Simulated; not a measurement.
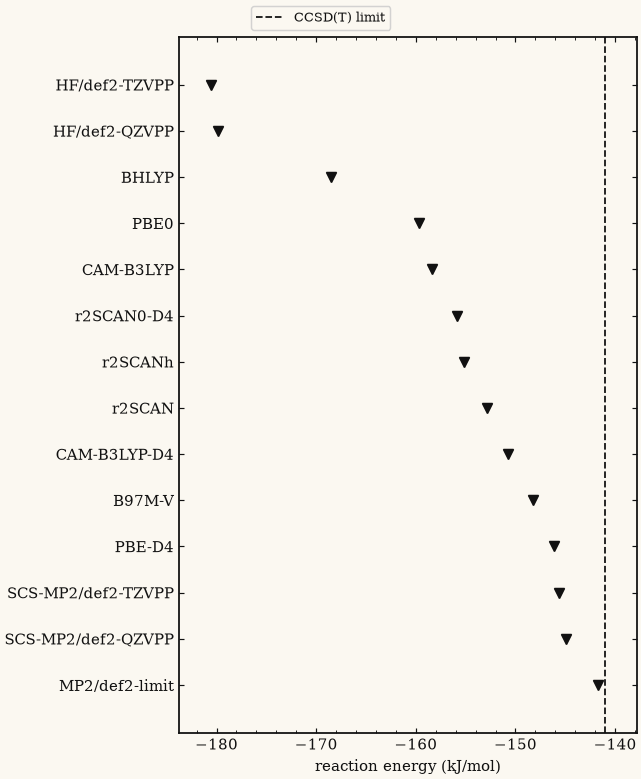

Electronic reaction energy of C₄H₁₀ClIn (CCC[CH](Cl)[InH2]) + H₂Se ([SeH2]) → InH₃Se ([SeH][InH2]) + C₄H₉Cl (CCCCCl) (SMILES in brackets) at several levels (functionals in def2-TZVPP unless a basis is named), isolated molecules at PBE0-D4 triple-zeta geometries, minima by their frequencies, no zero-point or thermal terms. The line is frozen-core CCSD(T) at the basis limit (MP2 extrapolated from triple and quadruple zeta, plus CCSD(T) less MP2 in a smaller set). No dispersion term is added to BHLYP, PBE0, CAM-B3LYP, r2SCANh and r2SCAN. The distance of SCS-MP2/def2-TZVPP and SCS-MP2/def2-QZVPP to the limit includes basis error. Core potentials past Kr.

### Which level comes closest to the line (CCSD(T) limit), and which misses most?

Closest MP2/def2-limit (−141.7 kJ/mol), against −141.0 kJ/mol; farthest HF/def2-TZVPP (−180.6 kJ/mol).

### Give the values.

```tsv
level	kJ/mol	less CCSD(T) limit
HF/def2-TZVPP	−180.6	−39.6
HF/def2-QZVPP	−179.8	−38.8
BHLYP	−168.5	−27.5
PBE0	−159.7	−18.7
CAM-B3LYP	−158.4	−17.4
r2SCAN0-D4	−155.9	−14.9
r2SCANh	−155.2	−14.2
r2SCAN	−152.8	−11.9
CAM-B3LYP-D4	−150.8	−9.8
B97M-V	−148.3	−7.3
PBE-D4	−146.1	−5.1
SCS-MP2/def2-TZVPP	−145.6	−4.6
SCS-MP2/def2-QZVPP	−144.9	−4.0
MP2/def2-limit	−141.7	−0.7
CCSD(T) limit	−141.0	0.0
```

Known limits of this run: no scalar relativity up to krypton; outer-core shells are correlated without core-valence functions, which makes the correlated values less sure; spin-orbit coupling is left out, and with In it can shift these values; one conformer of each flexible molecule.
